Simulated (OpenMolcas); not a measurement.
# HNO (nitroxyl): HF/STO-3G

Wanted: a single-point energy of HNO (nitroxyl). 

The calculation is run with OpenMolcas 26.06.

## Step 1: Starting point

HNO has 3 atoms, charge 0, and is taken as a singlet. SMILES: `N=O`. The start is not the relaxed shape. At this shape the atoms don't form one bonded unit as the SMILES string has it.

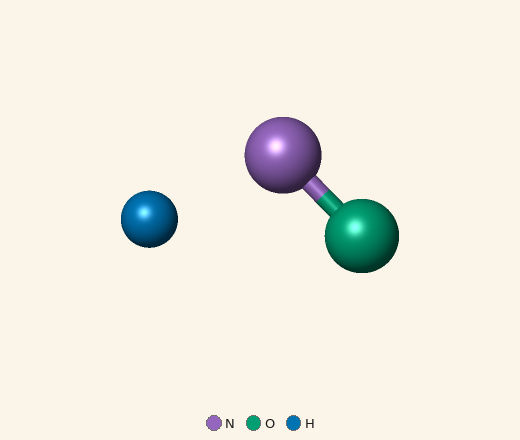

The structure, seen from a chosen angle (nitrogen purple, oxygen teal, hydrogen blue).

## Step 2: The energy at HF/STO-3G

Input file step1.input:

```
* HNO Hartree-Fock

&GATEWAY
 BasLib = $CurrDir
 Coord
 3
 angstrom
 N       -0.189757       0.824137      -0.006073
 O        0.849243       0.908547       0.567587
 H       -0.471600      -0.709980      -0.339350
 Basis = STO-3G
 Group = NoSym

&SEWARD

&SCF
 PrOrbitals = 1 1
```

The basis set STO-3G is read from a file made from the Basis Set Exchange's data (not shown).

Started as:

```console
$ export MOLCAS_MEM=1860
$ pymolcas step1.input > step1.log
```

What it wrote:

```text
--- Start Module: gateway ---

                                              &GATEWAY

                       available to each process: 1.9 GB of memory, 1 thread

 Basis Set     1 Label: N.STO-3G
 Basis set is read from library:.
 basistype.tbl is not found

 Basis Set     2 Label: O.STO-3G
 Basis set is read from library:.
 basistype.tbl is not found

 Basis Set     3 Label: H.STO-3G
 Basis set is read from library:.
 basistype.tbl is not found

++    Symmetry information:
      ---------------------

                    Character Table for C1

                             E
                    a        1  x, y, xy, Rz, z, xz, Ry, yz, Rx, I
--

++    Basis set information:
      ----------------------

      Basis set label: N.STO-3G.........

      Electronic valence basis set:
      ------------------
      Associated Effective Charge   7.000000 au
      Associated Actual Charge      7.000000 au
      Nuclear Model: Point charge

      Shell  nPrim  nBasis  Cartesian Spherical Contaminant
         s       6       2        X
         p       3       1        X

      Basis set label: O.STO-3G.........

      Electronic valence basis set:
      ------------------
      Associated Effective Charge   8.000000 au
      Associated Actual Charge      8.000000 au
      Nuclear Model: Point charge

[... 97 lines left out ...]
      Nuclear repulsion energy =   29.08694187
[... 40 lines left out ...]
++ Convergence information
                                   SCF        iterations: Energy and convergence statistics
[... 15 lines left out ...]
       Convergence after  11 Iterations
[... 3 lines left out ...]
 *                                             SCF/KS-DFT Program, Final results                                             *
 *                                                       Final Results                                                       *
[... 22 lines left out ...]
          Orbital            1         2         3         4         5         6         7         8         9        10
          Energy          -20.4270  -15.5188   -1.4967   -0.8599   -0.6184   -0.5630   -0.5336   -0.2817    0.2124    0.2568
          Occ. No.          2.0000    2.0000    2.0000    2.0000    2.0000    2.0000    2.0000    2.0000    0.0000    0.0000

--

++    Molecular charges:
      ------------------

      Mulliken charges per centre and basis function type
      ---------------------------------------------------

                N1      O2      H3
      1s       3.7726  3.8693  1.0076
      2px      1.0579  1.2133  0.0000
      2pz      0.9195  1.1405  0.0000
      2py      1.1755  1.8438  0.0000
      Total    6.9255  8.0669  1.0076

      N-E      0.0745 -0.0669 -0.0076

      Total electronic charge=   16.000000

      Total            charge=   -0.000000
--

++    Molecular properties:
      ---------------------

      Charge (e):
                      =   -0.0000
      Dipole Moment (debye):
      Origin of the operator (angstrom)=    0.3371    0.8178    0.2790
                   X=  7.6271E-02               Y= -4.9753E-01               Z= -1.7109E-02           Total=  5.0364E-01
      Quadrupole Moment (debye*angstrom):
      Origin of the operator (angstrom)=    0.3371    0.8178    0.2790
                  XX= -1.1184E+01              XY=  4.1010E-01              XZ= -9.5456E-01              YY= -9.8622E+00
                  YZ=  1.6065E-01              ZZ= -9.8350E+00
      In traceless form (debye*angstrom)
                  XX= -1.3355E+00              XY=  6.1516E-01              XZ= -1.4318E+00              YY=  6.4737E-01
                  YZ=  2.4097E-01              ZZ=  6.8816E-01
--

--- Stop Module: scf /rc=_RC_ALL_IS_WELL_ ---

.##################.
.# Happy landing! #.
.##################.

    Timing: Wall=1.46 User=1.04 System=0.38
```

Run time: 1.6 s. Hardware: 1 thread of AMD EPYC 9R14 (Zen 4), shared host; peak memory 0.37 GiB.

## Step 3: Results

At HF/STO-3G:

| quantity | value |
| --- | --- |
| total energy | -127.96643 Eh |
| dipole moment | 0.50 D |
| HOMO energy | -7.66 eV |
| LUMO energy | 5.78 eV |
| HOMO–LUMO gap | 13.44 eV |

What this shows: One bond is far stretched, which a spin-restricted single reference describes badly; a broken-symmetry solution may lie lower. Mulliken charges run from -0.07 on O2 to +0.07 on N1.
